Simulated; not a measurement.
**Frequency calculation of C6H10O2**

System: C6H10O2, SMILES CC(=O)C(C)C(C)=O.
Method: HF/6-31G*, RHF.

The geometry was optimised with HF/6-31G*. Figures and captions count atoms from 1; the log counts them from 0 in places.

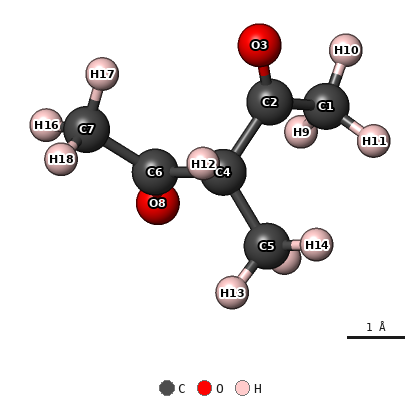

**Figure 1.** The structure (ball-and-stick view, seen at a tilt; atoms are numbered from 1 in the order of the input). Bond lengths as drawn: C–C 1.51 to 1.53 Å, C–H 1.08 to 1.09 Å and C–O 1.19 Å.

## Input file
```yaml
crystal:
  periodic: [false, false, false]
  atoms:
    - {symbol: C, position_ang: [-2.107976, -0.558474, 0.402979]}
    - {symbol: C, position_ang: [-0.699374, -0.556463, 0.949872]}
    - {symbol: O, position_ang: [-0.349815, -1.326555, 1.791067]}
    - {symbol: C, position_ang: [0.309281, 0.442002, 0.365539]}
    - {symbol: C, position_ang: [-0.276117, 1.823531, 0.064461]}
    - {symbol: C, position_ang: [0.899298, -0.206474, -0.893525]}
    - {symbol: C, position_ang: [2.106015, -1.090965, -0.696332]}
    - {symbol: O, position_ang: [0.404590, -0.026737, -1.963409]}
    - {symbol: H, position_ang: [-2.100115, -0.554570, -0.681233]}
    - {symbol: H, position_ang: [-2.627069, -1.432797, 0.769817]}
    - {symbol: H, position_ang: [-2.637125, 0.331296, 0.729545]}
    - {symbol: H, position_ang: [1.092790, 0.519743, 1.109952]}
    - {symbol: H, position_ang: [0.510038, 2.496662, -0.258397]}
    - {symbol: H, position_ang: [-0.733437, 2.249785, 0.951464]}
    - {symbol: H, position_ang: [-1.013802, 1.779916, -0.724472]}
    - {symbol: H, position_ang: [2.328067, -1.620658, -1.612196]}
    - {symbol: H, position_ang: [1.935190, -1.791278, 0.114039]}
    - {symbol: H, position_ang: [2.959550, -0.477944, -0.419184]}
basis:
  gaussian:
    orbitals: "6-31G*"
hamiltonian:
  xc: hf
phonons:
  temperatures: {t_min: 298.15, t_max: 298.15, t_step: 1}
```

Run on 4 threads of Arm Neoverse V2, 24 GiB of memory available, shared host.

Launched with:
```bash
dft run job.yaml --threads 4 --pin off --max-ram 12180MiB --events-out events.jsonl --progress --plain --runs-dir runs
```

## Output
```
Functional definition: HF
  name "HF"
  exchange = exact_x
  correlation = 0
1607 factors; integrals over basis functions are off by at most 3.8e-4 eV
mean field evaluation 1: about -10408.7956 eV, gradient 5.4e1 eV
mean field evaluation 2: about -10408.9335 eV, gradient 5.4e1 eV
mean field evaluation 4: about -10415.3251 eV, gradient 6.1e0 eV
mean field evaluation 8: about -10415.4840 eV, gradient 6.9e-1 eV
mean field -10415.48780813 eV, -382.7621170774 hartree, gradient 2.5e-5 eV, S^2 0.000000; 0 other end points of the search recorded, 0 dependent functions left out
the calculation of the forces begins
reference -10415.48780813 eV, -382.7621170774 hartree; 31, 31 occupied and 109, 109 virtual orbitals, 1607 factors
these checks for a lower state are left out or cut short: stability, starts, cluster_reference, orbital_swaps, neighbouring_geometries, increment
1607 factors; integrals over basis functions are off by at most 3.8e-4 eV
mean field evaluation 16: about -10415.4876 eV, gradient 1.5e-1 eV
mean field -10415.48763662 eV, -382.7621107747 hartree, gradient 3.6e-6 eV, S^2 0.000000; 0 other end points of the search recorded, 0 dependent functions left out
[... from here on the field's lines of each further geometry are left out, up to the last ...]
the calculation of the forces begins
reference -10415.48778643 eV, -382.7621162801 hartree; 31, 31 occupied and 109, 109 virtual orbitals, 1607 factors
these checks for a lower state are left out or cut short: stability, starts, cluster_reference, orbital_swaps, neighbouring_geometries, increment
1607 factors; integrals over basis functions are off by at most 3.8e-4 eV
mean field -10415.48778571 eV, -382.7621162536 hartree, gradient 1.5e-6 eV, S^2 0.000000; 0 other end points of the search recorded, 0 dependent functions left out
the calculation of the forces begins
reference -10415.48778571 eV, -382.7621162536 hartree; 31, 31 occupied and 109, 109 virtual orbitals, 1607 factors
Total energy: -10415.48780813 eV, -382.7621170774 hartree
Atom 0 at    -2.107976    -0.558474     0.402979 Å, force    -0.000294    -0.000188    -0.000213 eV/Å
Atom 1 at    -0.699374    -0.556463     0.949872 Å, force    -0.000632    -0.000960     0.000114 eV/Å
Atom 2 at    -0.349815    -1.326555     1.791067 Å, force     0.000494     0.000503    -0.000205 eV/Å
Atom 3 at     0.309281     0.442002     0.365539 Å, force     0.001007     0.000021    -0.000307 eV/Å
Atom 4 at    -0.276117     1.823531     0.064461 Å, force    -0.000371    -0.000010    -0.000216 eV/Å
Atom 5 at     0.899298    -0.206474    -0.893525 Å, force    -0.000608     0.000130     0.000077 eV/Å
Atom 6 at     2.106015    -1.090965    -0.696332 Å, force     0.000220     0.000057    -0.000041 eV/Å
Atom 7 at     0.404590    -0.026737    -1.963409 Å, force     0.000309    -0.000245     0.000360 eV/Å
Atom 8 at    -2.100115    -0.554570    -0.681233 Å, force     0.000038     0.000158    -0.000049 eV/Å
Atom 9 at    -2.627069    -1.432797     0.769817 Å, force    -0.000124     0.000650    -0.000056 eV/Å
Atom 10 at    -2.637125     0.331296     0.729545 Å, force    -0.000007    -0.000346     0.000206 eV/Å
Atom 11 at     1.092790     0.519743     1.109952 Å, force     0.000097     0.000120     0.000056 eV/Å
Atom 12 at     0.510038     2.496662    -0.258397 Å, force    -0.000054    -0.000180    -0.000030 eV/Å
Atom 13 at    -0.733437     2.249785     0.951464 Å, force    -0.000015     0.000100     0.000065 eV/Å
Atom 14 at    -1.013802     1.779916    -0.724472 Å, force     0.000035     0.000001     0.000223 eV/Å
Atom 15 at     2.328067    -1.620658    -1.612196 Å, force    -0.000083     0.000022     0.000014 eV/Å
Atom 16 at     1.935190    -1.791278     0.114039 Å, force    -0.000339     0.000224    -0.000155 eV/Å
Atom 17 at     2.959550    -0.477944    -0.419184 Å, force     0.000328    -0.000057     0.000157 eV/Å
Dipole moment:     0.063863     0.310221     0.087873 e Å
Vibrations: 45.13 61.03 158.06 168.41 178.99 246.31 269.57 285.75 369.91 482.07 526.09 591.91 657.73 679.61 807.62 867.87 1031.59 1056.48 1084.46 1116.35 1192.67 1204.77 1229.10 1297.59 1354.56 1425.95 1499.03 1551.53 1552.36 1566.41 1610.80 1612.65 1618.50 1619.96 1643.20 1647.57 1996.47 2015.24 3209.92 3217.49 3220.81 3257.31 3274.89 3277.46 3283.58 3319.26 3326.13 3327.24 cm⁻¹, zero-point energy 4.403757 eV
```

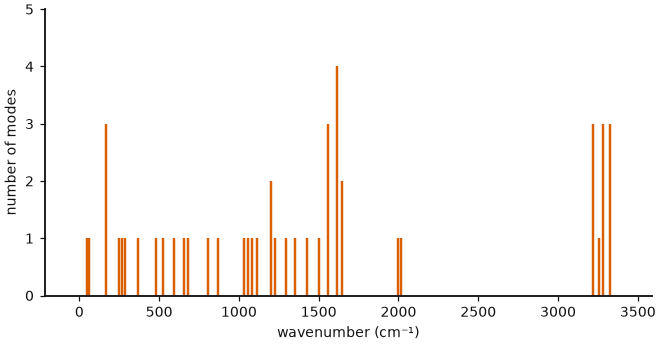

**Figure 2.** Harmonic vibrational wavenumbers from the force constants; neighbouring modes closer than 15 cm⁻¹ are counted in one stick. 48 modes from 45 to 3327 cm⁻¹, none imaginary.

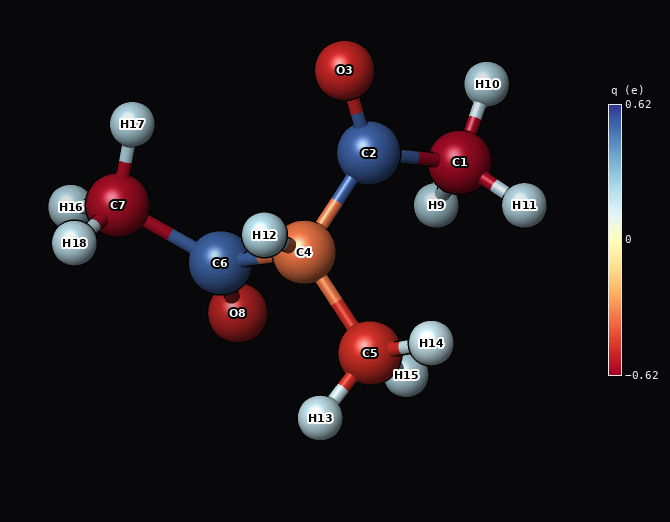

**Figure 3.** Mulliken charges, as the colour of each atom (ball-and-stick view, seen at a tilt; atoms are numbered from 1 in the order of the input). By element: C −0.59 to +0.53, O −0.52 and H +0.17 to +0.21 e.

## Results in brief

| quantity | value |
| --- | --- |
| outcome | converged |
| total energy | −382.762117 hartree |
| basis functions | 140 |
| largest force | 0.001 eV/Å |
| zero-point energy | 0.161835 hartree |
| dipole moment | 1.58 D |
| wavenumbers, lowest and highest | 45 and 3327 cm⁻¹ |
| wall time | 2.1 min (CPU time 8 min) |
| peak memory | 0.41 GiB |
